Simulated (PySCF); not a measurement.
# C$_{4}$H$_{7}$ClOSi$_{2}$ (SMILES [SiH3]OC1=CC=C(Cl)[SiH2]1): what the fields show

```xyz
15

Si    2.8046   -0.2385    0.2157
O     1.3772   -0.9471   -0.0890
C     0.1147   -0.4912   -0.1047
C    -0.9338   -1.2870   -0.3935
C    -2.2384   -0.6586   -0.3729
C    -2.2485    0.6478   -0.0680
Cl   -3.6924    1.5783    0.0102
Si   -0.4904    1.2746    0.2480
H     3.6735   -1.3886    0.0291
H     3.0532    0.8502   -0.7321
H     2.8300    0.3081    1.5745
H    -0.8388   -2.3356   -0.6293
H    -3.1220   -1.2381   -0.5936
H    -0.2615    1.6913    1.6285
H    -0.0320    2.2424   -0.7448
```

Geometry: GFN2-xTB.

Method: PBE0/pcSseg-1, SCF density, gas phase, non-relativistic (PySCF 2.14.0).

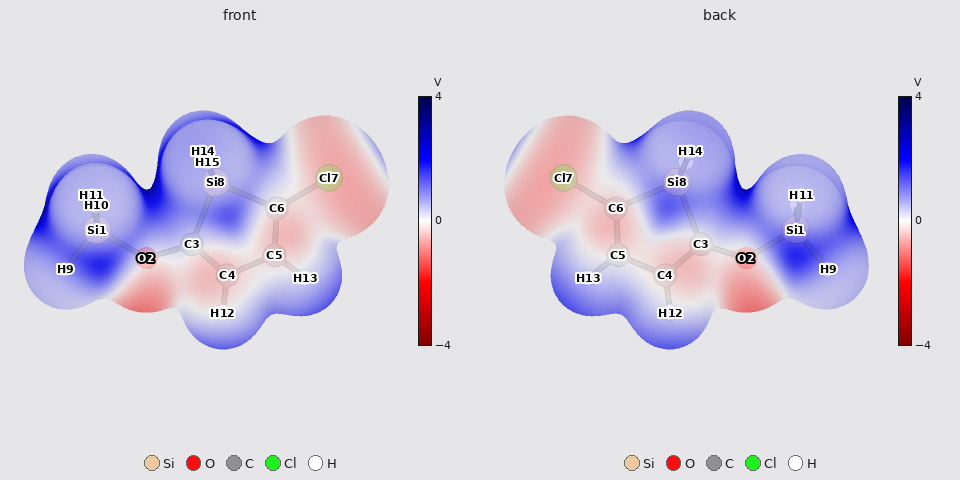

Figure 1. The molecular electrostatic potential painted on the density surface at 0.004 e/bohr³, seen from the front and from behind; red is negative and blue positive.

**Which sites attract a positive test charge, and which a negative one?**

A positive charge is drawn to the negative regions and a negative charge to the positive ones. The most negative region (about −1.0 V) lies over O2, the most positive (about +3.0 V) over Si1 and Si8. Cl7 shows a σ-hole: about +0.7 V at the tip opposite its bond, against about −0.5 V on its flanks. O2 is a likely acceptor of a hydrogen bond.

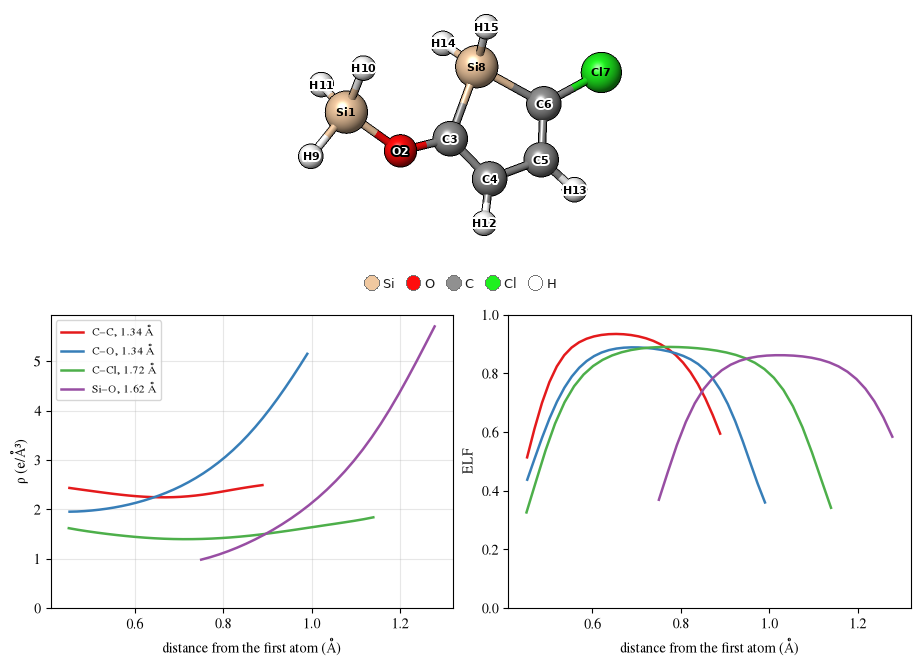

Figure 2. Total electron density and ELF along straight lines between neighbouring atoms. The curves leave out the atomic cores. The structure is drawn too.

**Compare the contacts.**

C–C (1.34 Å): ρ at the midpoint is about 2.2 e/Å³; the ELF peaks at about 0.95 between the atoms (a multiple bond).
C–O (1.34 Å): ρ at the midpoint is about 2.3 e/Å³; the ELF peaks at about 0.90 between the atoms; a shared but strongly polarised pair.
C–Cl (1.72 Å): ρ is about 1.5 e/Å³ halfway; the ELF peaks at about 0.90 between the atoms: localised, covalent bonding.
Si–O (1.62 Å): ρ at the midpoint is about 1.2 e/Å³; the ELF peaks at about 0.85 between the atoms: a polar covalent bond.

Cost: the PBE0/pcSseg-1 NMR shielding run behind this (15 atoms in its input) took 38 s of wall time on one thread of Arm Neoverse V2, with a peak memory of 0.9 GiB. The host was shared with other jobs.
